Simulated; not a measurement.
# Calculations on C2H8OSi

### Relaxation

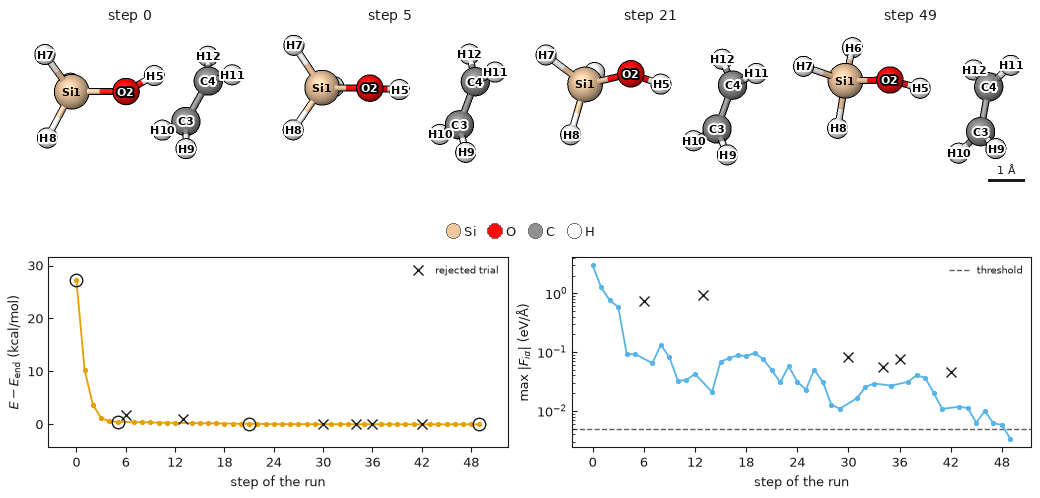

Frames of a relaxation of C$_{2}$H$_{8}$OSi (started from a transition state, displaced along its imaginary mode), marked on the history of the run. The picture is a ball-and-stick view, seen face on.

Computed with RKS PBE0-D4/def2-TZVP. Settings: force threshold 0.005 eV/Å; at most 200 steps.

### Describe the path.

The largest move after the best rigid fit is that of H6, 1.07 Å. By element the largest moves are H 1.07 Å, O 0.75 Å, C 0.52 Å, Si 0.36 Å. Near-neighbour distances that change, for instance: O2–C3 2.177 → 3.311 Å, C3–H10 1.104 → 1.085 Å, C3–H9 1.093 → 1.085 Å, Si1–H6 1.498 → 1.491 Å. Bond angles that change, for instance: Si1–O2–H5 133.9° → 116.4°, H9–C3–H10 112.6° → 116.7°, C4–C3–H9 124.3° → 121.7°. Among other motions, groups turn about Si1–O2 by about 90°. After 43 accepted moves (49 points after the start) the energy has fallen by 27.3 kcal/mol. The largest force component goes from 3 to 0.0033 eV/Å. The line search rejected the trial steps at points 6, 13, 30, 34, 36, 42 of the run, counted from 0. From step 0 to 5: O2 moves most (0.67 Å), energy −26.8 kcal/mol. From step 5 to 21: H8 moves most (0.62 Å), energy −0.38 kcal/mol. From step 21 to 49: H6 moves most (0.78 Å), energy −0.10 kcal/mol.

### Relaxation

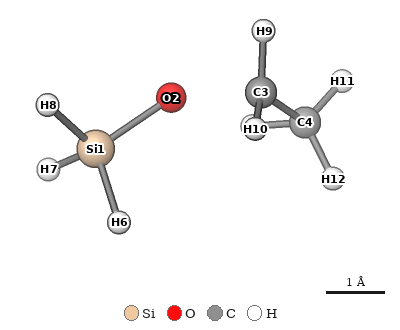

C2H8OSi (started from a transition state, displaced along its imaginary mode), before the relaxation. The picture is a ball-and-stick view, seen from a free direction.

Computed with RKS PBE0-D4/def2-TZVP.

Input file:
```yaml
crystal:
  periodic: [false, false, false]
  atoms:
    - {symbol: Si, position_ang: [0.317268, 0.782032, 1.812087]}
    - {symbol: O, position_ang: [0.735080, 0.063018, 0.402083]}
    - {symbol: C, position_ang: [-0.188991, -1.024723, -0.614199]}
    - {symbol: C, position_ang: [-0.225430, -0.127306, -1.787244]}
    - {symbol: H, position_ang: [0.284528, 0.490126, -1.167849]}
    - {symbol: H, position_ang: [-1.155359, 1.039616, 1.860985]}
    - {symbol: H, position_ang: [1.001836, 2.105308, 2.004260]}
    - {symbol: H, position_ang: [0.675643, -0.107677, 2.934065]}
    - {symbol: H, position_ang: [0.494552, -1.878244, -0.639044]}
    - {symbol: H, position_ang: [-1.113284, -1.187317, -0.065160]}
    - {symbol: H, position_ang: [0.384674, -0.422909, -2.663343]}
    - {symbol: H, position_ang: [-1.210518, 0.268077, -2.076841]}
basis:
  gaussian: {orbitals: def2-TZVP}
hamiltonian: {xc: pbe0, dispersion: d4}
relax: {f_tol: 0.005, max_steps: 200}
```

Run as
```bash
dft run in.yaml --threads 4 --pin off --events-out ev --progress --plain --max-ram 9574MiB
```

Question: Where does the relaxation end?

Answer: After 25 accepted moves (28 points after the start) the energy has fallen by 200.5 kJ/mol. The largest force component goes from 3.9 to 0.00071 eV/Å. The line search rejected the trial steps at points 15, 16, 22 of the run, counted from 0. H12 moves most after the best rigid fit: 1.50 Å. Largest moves by element: H 1.50 Å, O 0.63 Å, C 0.60 Å, Si 0.17 Å. Near-neighbour distances that change, for instance: Si1–C3 3.067 → 2.683 Å, O2–C3 1.752 → 1.415 Å, C4–H5 1.012 → 1.092 Å, C3–C4 1.477 → 1.508 Å. New bonds form: O2–C3 (1.75 → 1.42 Å). Bond angles that change, for instance: C3–C4–H5 82.7° → 110.5°, H9–C3–H10 115.2° → 107.3°, C4–C3–H9 118.1° → 110.3°. The run took 73 s on 4 threads of Arm Neoverse V1, with other jobs on the host.

The structure at the end:

```xyz
12

Si    0.3789    0.6580    1.9175
O     0.3669    0.5642    0.2786
C    -0.2993   -0.4714   -0.4194
C    -0.1211   -0.2679   -1.9026
H    -0.5367    0.6939   -2.2091
H    -1.0061    0.7766    2.4552
H     1.1685    1.8613    2.2658
H     0.9991   -0.5575    2.5169
H     0.1076   -1.4461   -0.1176
H    -1.3669   -0.4685   -0.1607
H     0.9382   -0.2835   -2.1659
H    -0.6292   -1.0592   -2.4589
```

After the run, drawn alike:

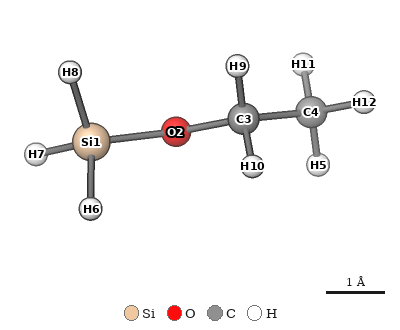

### Reaction

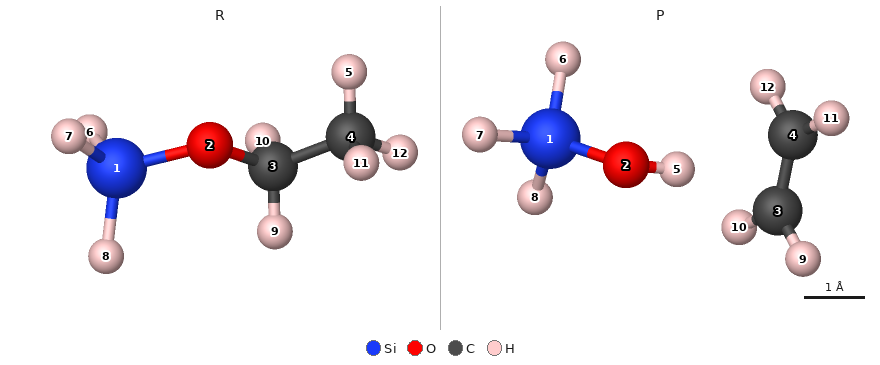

Reactant (R) and product (P) of one elementary step of C2H8OSi. The picture is a ball-and-stick view, seen at a tilt.

Stationary points at PBE0-D4/def2-TZVP, single-point energies with CCSD(T)/CBS (def2-TZVPP where no basis is named). The energies are electronic, without zero-point or thermal terms, and both ends are the minima reached downhill from the saddle, with any fragments still in contact. CCSD(T)/CBS stands for a frozen-core estimate: MP2 correlation extrapolated from def2-TZVPP and def2-QZVPP, CCSD(T) minus MP2 from the smaller set.

**What is the transition state like, and how high is the barrier?**

Counted by bonded pieces, R holds C₂H₈OSi and P holds C₂H₄ + SiH₄O. From R over the saddle to P, a bond forms: O2–H5 (2.65 → 1.32 → 0.96 Å). Bonds break: O2–C3 (1.42 → 1.96 → 3.31 Å), C4–H5 (1.09 → 1.34 → 2.38 Å). The saddle has one imaginary mode, 1861i cm⁻¹. With CCSD(T)/CBS the barrier is 287.9 kJ/mol from R and 237.9 kJ/mol from P, and P lies 50.0 kJ/mol above R.

The saddle point in the same view, with dashed sticks for the bonds that form or break:

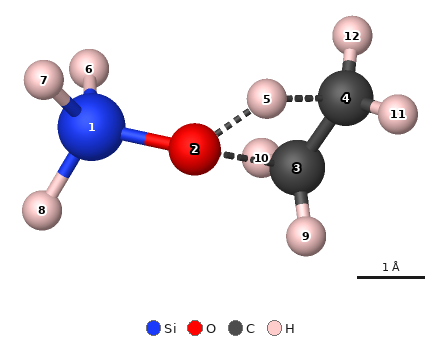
